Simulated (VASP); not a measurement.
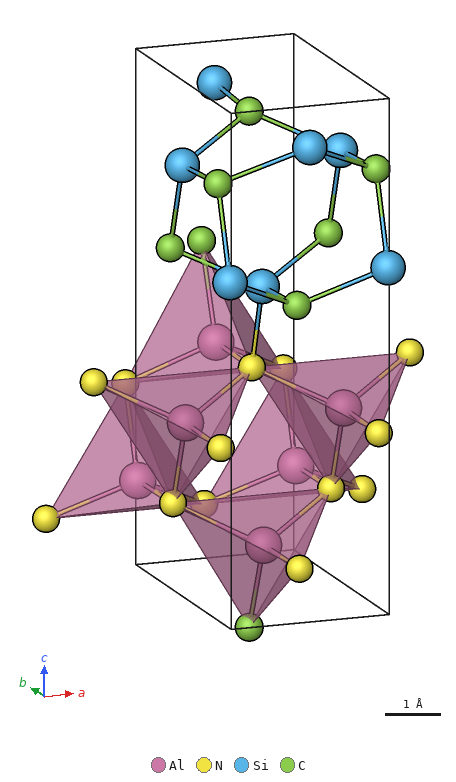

**Figure 1.** The structure as given in the input (polyhedral view of the cell of the calculation, seen slightly off an axis; polyhedra are completed across the faces of the cell). An atom can appear more than once, as a periodic image.

Run report: AlSiCN, potential calculation (part 1 of 2)

AlSiCN (interface cell, 16 atoms in the cell), computed with Kohn-Sham DFT of a periodic cell, LDA, VASP PAW LDA potentials, recommended, no spin polarisation (VASP 6.6.1).

INCAR:
```
SYSTEM = AlSiCN
  PREC = Accurate
  ENCUT = 220
  EDIFF = 1E-6
  ISMEAR = 0
  SIGMA = 0.05
  LREAL = .False.
  LASPH = .True.
  NELM = 100
  ALGO = Normal
  ISIF = 2
  LWAVE = .False.
  LCHARG = .True.
  LVHAR = .True.
  KPAR = 2
```

KPOINTS:
```
Automatic mesh
0
Gamma
  3 2 1
  0 0 0
```

POSCAR:
```
AlSiCN                                  
1.0
    3.1022835425      0.0000000000      0.0000000000
    0.0000000000      5.0256993388      0.0000000000
    0.0000000000      0.0000000000      9.8111408447
  Al              N               Si              C             
     4     4     4     4
Direct
     0.0000000000000000    0.9796933526808072    0.1655703815243392
     0.5000000000000000    0.9893424864519657    0.4181743829157469
     0.5000000000000000    0.4893424864519655    0.0873927457842541
     0.0000000000000000    0.4796933526808068    0.3399967472756565
     0.0000000000000000    0.6104807977319745    0.1679777469038493
     0.5000000000000000    0.6125603186083055    0.4165528575306882
     0.5000000000000000    0.1125603186083055    0.0890142711693128
     0.0000000000000000    0.1104807977319744    0.3375893818961465
     0.0000000000000000    0.0126567734125496    0.6704913217761836
     0.5000000000000000    0.0043077112704760    0.9187647737024245
     0.5000000000000000    0.5043077112704761    0.5868023550975783
     0.0000000000000000    0.5126567734125498    0.8350758069238173
     0.0000000000000000    0.6389922398136586    0.6592506490469607
     0.5000000000000000    0.6399663200302625    0.9095196463140948
     0.5000000000000000    0.1399663200302625    0.5960474824859080
     0.0000000000000000    0.1389922398136589    0.8463164796530402
```

Machine: 8 threads of Intel Xeon (Sapphire Rapids), 192 GiB of memory available, shared host.

Launched with:
```bash
cat potpaw_LDA.64/Al/POTCAR potpaw_LDA.64/N/POTCAR potpaw_LDA.64/Si/POTCAR potpaw_LDA.64/C/POTCAR > POTCAR
mpirun -np 8 vasp_std > vasp.out
```

OSZICAR:
```
N       E                     dE             d eps       ncg     rms          rms(c)
DAV:   1     0.905553865663E+02    0.90555E+02   -0.17536E+04   352   0.656E+02
DAV:   2    -0.133118022658E+03   -0.22367E+03   -0.21257E+03   452   0.180E+02
DAV:   3    -0.143500516588E+03   -0.10382E+02   -0.10319E+02   432   0.399E+01
DAV:   4    -0.143602235285E+03   -0.10172E+00   -0.10152E+00   416   0.420E+00
DAV:   5    -0.143604107012E+03   -0.18717E-02   -0.18704E-02   432   0.516E-01    0.270E+01
DAV:   6    -0.130797961241E+03    0.12806E+02   -0.32716E+01   408   0.203E+01    0.138E+01
DAV:   7    -0.129778627660E+03    0.10193E+01   -0.38782E+00   416   0.675E+00    0.548E+00
DAV:   8    -0.129606035085E+03    0.17259E+00   -0.37067E-01   424   0.261E+00    0.133E+00
DAV:   9    -0.129588660228E+03    0.17375E-01   -0.40923E-02   424   0.870E-01    0.266E-01
DAV:  10    -0.129588666208E+03   -0.59799E-05   -0.47025E-03   424   0.308E-01    0.124E-01
DAV:  11    -0.129588591291E+03    0.74917E-04   -0.57419E-04   456   0.134E-01    0.533E-02
DAV:  12    -0.129588592748E+03   -0.14571E-05   -0.76831E-05   432   0.451E-02    0.116E-02
DAV:  13    -0.129588592662E+03    0.85209E-07   -0.26309E-05   424   0.212E-02    0.828E-03
DAV:  14    -0.129588591808E+03    0.85430E-06   -0.18519E-06   312   0.791E-03
   1 F= -.12958859E+03 E0= -.12958859E+03  d E =-.170885E-14
```

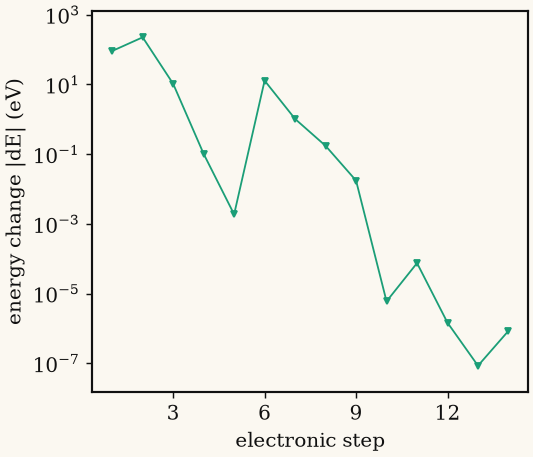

**Figure 2.** Convergence of the self-consistent field: energy change |dE| against the electronic step. It takes 14 electronic steps. The density is held fixed in the first few steps, and dE rises again when its update begins.

Parts of OUTCAR:
```
SYSTEM = AlSiCN
   PREC = Accurate
   ENCUT = 220
   EDIFF = 1E-6
   ISMEAR = 0
   LREAL = .False.
   LASPH = .True.
   NELM = 100
   ISIF = 2

 ion  position               nearest neighbor table
   1  0.000  0.980  0.166-   8 1.81   7 1.85   7 1.85   5 1.86  10 2.88  10 2.88   2 2.92   2 2.92
                             3 3.01   3 3.01   4 3.04   4 3.04   3 3.09   3 3.09
   2  0.500  0.989  0.418-   8 1.84   8 1.84   6 1.89  15 1.90   9 2.92   9 2.92   1 2.92   1 2.92
                            11 2.95   4 3.01   4 3.01  11 3.07   4 3.09   4 3.09
   3  0.500  0.489  0.087-   5 1.84   5 1.84   7 1.89  14 1.90  12 2.92  12 2.92   4 2.92   4 2.92
                            10 2.95   1 3.01   1 3.01  10 3.07   1 3.09   1 3.09
   4  0.000  0.480  0.340-   5 1.81   6 1.85   6 1.85   8 1.86  11 2.88  11 2.88   3 2.92   3 2.92
                             2 3.01   2 3.01   1 3.04   1 3.04   2 3.09   2 3.09
   5  0.000  0.610  0.168-   4 1.81   3 1.84   3 1.84   1 1.86
   6  0.500  0.613  0.417-  11 1.76   4 1.85   4 1.85   2 1.89
   7  0.500  0.113  0.089-  10 1.76   1 1.85   1 1.85   3 1.89
   8  0.000  0.110  0.338-   1 1.81   2 1.84   2 1.84   4 1.86
   9  0.000  0.013  0.670-  15 1.83  15 1.83  16 1.84  13 1.88  10 2.89  10 2.89   2 2.92   2 2.92
                            12 2.99  12 2.99  11 3.03  11 3.03  11 3.10  11 3.10
  10  0.500  0.004  0.919-   7 1.76  14 1.83  16 1.84  16 1.84   1 2.88   1 2.88   9 2.89   9 2.89
                             3 2.95  12 3.03  12 3.03   3 3.07  12 3.10  12 3.10
  11  0.500  0.504  0.587-   6 1.76  15 1.83  13 1.84  13 1.84   4 2.88   4 2.88  12 2.89  12 2.89
                             2 2.95   9 3.03   9 3.03   2 3.07   9 3.10   9 3.10
  12  0.000  0.513  0.835-  14 1.83  14 1.83  13 1.84  16 1.88  11 2.89  11 2.89   3 2.92   3 2.92
                             9 2.99   9 2.99  10 3.03  10 3.03  10 3.10  10 3.10
  13  0.000  0.639  0.659-  11 1.84  11 1.84  12 1.84   9 1.88
  14  0.500  0.640  0.910-  12 1.83  12 1.83  10 1.83   3 1.90
  15  0.500  0.140  0.596-   9 1.83   9 1.83  11 1.83   2 1.90
  16  0.000  0.139  0.846-  10 1.84  10 1.84   9 1.84  12 1.88

  LATTYP: Found a simple orthorhombic cell.
 ALAT       =     3.1022835425
 B/A-ratio  =     1.6200000000
 C/A-ratio  =     3.1625545216

  Lattice vectors:

 A1 = (   3.1022835425,   0.0000000000,   0.0000000000)
 A2 = (   0.0000000000,   5.0256993388,   0.0000000000)
 A3 = (   0.0000000000,   0.0000000000,   9.8111408447)

Analysis of symmetry for initial positions (statically):
=====================================================================
 Subroutine PRICEL returns:
 Original cell was already a primitive cell.

 Routine SETGRP: Setting up the symmetry group for a
 simple orthorhombic supercell.

 Subroutine GETGRP returns: Found  4 space group operations
 (whereof  2 operations were pure point group operations)
 out of a pool of  8 trial point group operations.

The static configuration has the point symmetry C_1h.
 The point group associated with its full space group is C_2v.

Analysis of symmetry for dynamics (positions and initial velocities):
=====================================================================
 Subroutine PRICEL returns:
 Original cell was already a primitive cell.

 Routine SETGRP: Setting up the symmetry group for a
 simple orthorhombic supercell.

 Subroutine GETGRP returns: Found  4 space group operations
 (whereof  2 operations were pure point group operations)
 out of a pool of  8 trial point group operations.

The dynamic configuration has the point symmetry C_1h.
 The point group associated with its full space group is C_2v.

 Subroutine INISYM returns: Found  4 space group operations
 (whereof  2 operations are pure point group operations),
 and found     1 'primitive' translations

----------------------------------------------------------------------------------------

                                     Primitive cell

  volume of cell :     152.9669

  direct lattice vectors                    reciprocal lattice vectors
     3.102283542  0.000000000  0.000000000     0.322343199  0.000000000  0.000000000
     0.000000000  5.025699339  0.000000000     0.000000000  0.198977283  0.000000000
     0.000000000  0.000000000  9.811140845     0.000000000  0.000000000  0.101924946

  length of vectors
     3.102283542  5.025699339  9.811140845     0.322343199  0.198977283  0.101924946

  position of ions in fractional coordinates (direct lattice)
     0.000000000  0.979693353  0.165570382
     0.500000000  0.989342486  0.418174383
     0.500000000  0.489342486  0.087392746
     0.000000000  0.479693353  0.339996747
     0.000000000  0.610480798  0.167977747
     0.500000000  0.612560319  0.416552858
     0.500000000  0.112560319  0.089014271
     0.000000000  0.110480798  0.337589382
     0.000000000  0.012656773  0.670491322
     0.500000000  0.004307711  0.918764774
     0.500000000  0.504307711  0.586802355
     0.000000000  0.512656773  0.835075807
     0.000000000  0.638992240  0.659250649
     0.500000000  0.639966320  0.909519646
     0.500000000  0.139966320  0.596047482
     0.000000000  0.138992240  0.846316480

  ion indices of the primitive-cell ions
   primitive index   ion index
                 1           1
                 2           2
                 3           3
                 4           4
                 5           5
                 6           6
                 7           7
                 8           8
                 9           9
                10          10
                11          11
                12          12
                13          13
                14          14
                15          15
                16          16

----------------------------------------------------------------------------------------

 KPOINTS: Automatic mesh

Automatic generation of k-mesh.
 Grid dimensions read from file:
 generate k-points for:    3    2    1

 Generating k-lattice:

  Cartesian coordinates                     Fractional coordinates (reciprocal lattice)
     0.107447733  0.000000000  0.000000000     0.333333333  0.000000000  0.000000000
     0.000000000  0.099488642  0.000000000     0.000000000  0.500000000  0.000000000
     0.000000000  0.000000000  0.101924946     0.000000000  0.000000000  1.000000000

  Length of vectors
     0.107447733  0.099488642  0.101924946

  Shift w.r.t. Gamma in fractional coordinates (k-lattice)
     0.000000000  0.000000000  0.000000000

 Subroutine IBZKPT returns following result:
 ===========================================

 Found      4 irreducible k-points:

 Following reciprocal coordinates:
            Coordinates               Weight
  0.000000  0.000000  0.000000      1.000000
  0.333333  0.000000  0.000000      2.000000
  0.000000  0.500000  0.000000      1.000000
  0.333333  0.500000  0.000000      2.000000
   k-points           NKPTS =      4   k-points in BZ     NKDIM =      4   number of bands    NBANDS=     44
   number of dos      NEDOS =    301   number of ions     NIONS =     16
   total plane-waves  NPLWV =  18432
   dimension x,y,z NGX =    16 NGY =   24 NGZ =   48
   dimension x,y,z NGXF=    32 NGYF=   48 NGZF=   96
   ions per type =               4   4   4   4
   NGX,Y,Z   is equivalent  to a cutoff of   8.57,  7.94,  8.13 a.u.
   NGXF,Y,Z  is equivalent  to a cutoff of  17.15, 15.88, 16.27 a.u.
 SYSTEM =  AlSiCN
   PREC   = accura    normal or accurate (medium, high low for compatibility)
   ISTART =      0    job   : 0-new  1-cont  2-samecut
   ICHARG =      2    charge: 1-file 2-atom 10-const
   ISPIN  =      1    spin polarized calculation?
   LNONCOLLINEAR =      F non collinear calculations
   LSORBIT =      F    spin-orbit coupling
   LASPH  =      T    aspherical Exc in radial PAW
   ENCUT  =  220.0 eV  16.17 Ry    4.02 a.u.   3.75  6.08 11.87*2*pi/ulx,y,z
   NELM   =    100;   NELMIN=  2; NELMDL= -5     # of ELM steps
   EDIFF  = 0.1E-05   stopping-criterion for ELM
   LREAL  =      F    real-space projection
   EDIFFG = 0.1E-04   stopping-criterion for IOM
   NSW    =      0    number of steps for IOM
   IBRION =     -1    ionic relax: 0-MD 1-quasi-New 2-CG
   NFREE  =      0    steps in history (QN), initial steepest desc. (CG)
   ISIF   =      2    stress and relaxation
   ISYM   =      2    0-nonsym 1-usesym 2-fastsym
   POTIM  = 0.5000    time-step for ionic-motion
   TEBEG  =    0.0;   TEEND  =   0.0 temperature during run
   PSTRESS=    0.0 pullay stress
   NELECT =      64.0000    total number of electrons
   NUPDOWN=      -1.0000    fix difference up-down
   EMIN   =  10.00;   EMAX   =-10.00  energy-range for DOS
   EFERMI =   0.00;   METHOD = LEGACY
   ISMEAR =     0;   SIGMA  =   0.05  broadening in eV -4-tet -1-fermi 0-gaus
   EFERMI_NEDOS =   21; number of points for ismear=-14 and -15
   IALGO  =     38    algorithm
   IMIX   =      4    mixing-type and parameters
     AMIX     =   0.40;   BMIX     =  1.00
     AMIX_MAG =   1.60;   BMIX_MAG =  1.00
  volume/ion in A,a.u.               =       9.56        64.52
  Fermi-wavevector in a.u.,A,eV,Ry     =   1.224435  2.313846 20.398406  1.499241
  Thomas-Fermi vector in A             =   2.359509
   LORBIT       =      0    0 simple, 1 ext, 2 COOP (PROOUT), +10 PAW based schemes
   GGA     = CA    functional components
   LHFCALC =     F    Hartree Fock is set to
   AEXX    =    0.0000 exact exchange contribution
   IVDW    =     0    specifies the selected vdW correction
   LEPSILON=     F    determine dielectric tensor
   LRPA    =     F    only Hartree local field effects (RPA)
 non-spin polarized calculation
 Gauss-broadening in eV      SIGMA  =   0.05
  energy-cutoff  :      220.00
  volume of cell :      152.97
 maximum number of plane-waves:      1148
 NGX is ok and might be reduce to    16
   NGX =  7   NGY = 13   NGZ = 23

 number of electron      63.9999980 magnetization
```

Time and hardware: the VASP run behind this (16 atoms in its input) took 5.7 s (wall time) on 8 MPI ranks of Intel Xeon Platinum 8488C (Sapphire Rapids). The machine was shared, so the time is rough.
